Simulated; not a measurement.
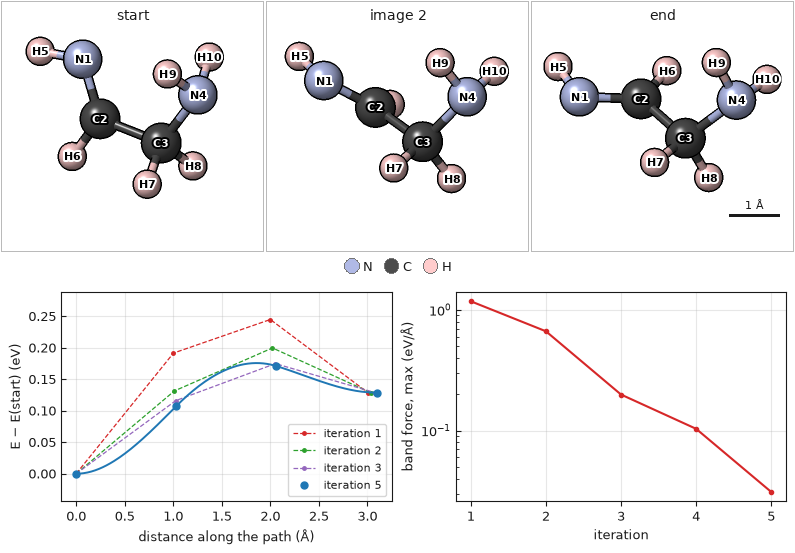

NEB run on C2H6N2. Images are numbered from 0 (start) to 3 (end). The plot follows the band through its iterations. Style: ball-and-stick. Shown at a tilt.

Level of theory: RKS PBE0-D4/def2-SVP.

Input
```yaml
crystal:
  periodic: [false, false, false]
  atoms:
    - { symbol: "N", position_ang: [-1.029261, 0.966589, -0.711889] }
    - { symbol: C, position_ang: [-0.93112, -0.06428, 0.019172] }
    - { symbol: C, position_ang: [0.41413, -0.599549, 0.429304] }
    - { symbol: "N", position_ang: [1.560591, 0.12429, -0.053163] }
    - { symbol: H, position_ang: [-2.011493, 1.189949, -0.893352] }
    - { symbol: H, position_ang: [-1.805934, -0.631977, 0.399496] }
    - { symbol: H, position_ang: [0.435564, -0.651451, 1.534503] }
    - { symbol: H, position_ang: [0.470077, -1.656975, 0.107672] }
    - { symbol: H, position_ang: [1.475549, 1.09681, 0.24145] }
    - { symbol: H, position_ang: [1.505098, 0.175494, -1.070093] }
basis:
  gaussian: { orbitals: def2-SVP }
hamiltonian:
  xc: pbe0
  dispersion: d4
neb:
  order_check: false
  images: 2
  f_tol: 0.05
  max_iterations: 60
  initial_path: idpp
  climbing: false
  final_atoms:
    - { symbol: "N", position_ang: [-1.74482829, 0.71758016, 0.37732185] }
    - { symbol: C, position_ang: [-0.84658648, 0.04600875, -0.21390455] }
    - { symbol: C, position_ang: [0.36195877, -0.482156, 0.50581088] }
    - { symbol: "N", position_ang: [1.62582332, -0.03473111, -0.0475335] }
    - { symbol: H, position_ang: [-2.47103925, 1.0076314, -0.28504652] }
    - { symbol: H, position_ang: [-0.86621627, -0.17025359, -1.30507855] }
    - { symbol: H, position_ang: [0.28282937, -0.18051069, 1.56211453] }
    - { symbol: H, position_ang: [0.33917334, -1.58645905, 0.48560736] }
    - { symbol: H, position_ang: [1.66289771, 0.98273893, -0.06730453] }
    - { symbol: H, position_ang: [1.73918878, -0.3509488, -1.00888698] }
```

Run as
```bash
dft run input.yaml --threads 1 --pin off --max-ram 2048MiB --backend cpu --events-out ev --progress --plain --runs-dir out
```

Did the band converge, and can the barrier be trusted?

The run is converged, with reservations. The band converged in 5 iterations. The largest component of the band force went from 1.2 to 0.031 eV/Å. No image climbed, so unless symmetry puts the highest image on the saddle point, the true maximum along this path can be higher. So few images resolve the path coarsely. The first iteration put the highest image at 0.245 eV. Forward barrier 0.171 eV, backward barrier 0.042 eV, with image 2 at the top; the reaction energy is +0.129 eV.

The run took 40 s on 1 thread of Intel(R) Xeon(R) Processor @ 2.70GHz (shared host), peak memory 0.17 GiB.
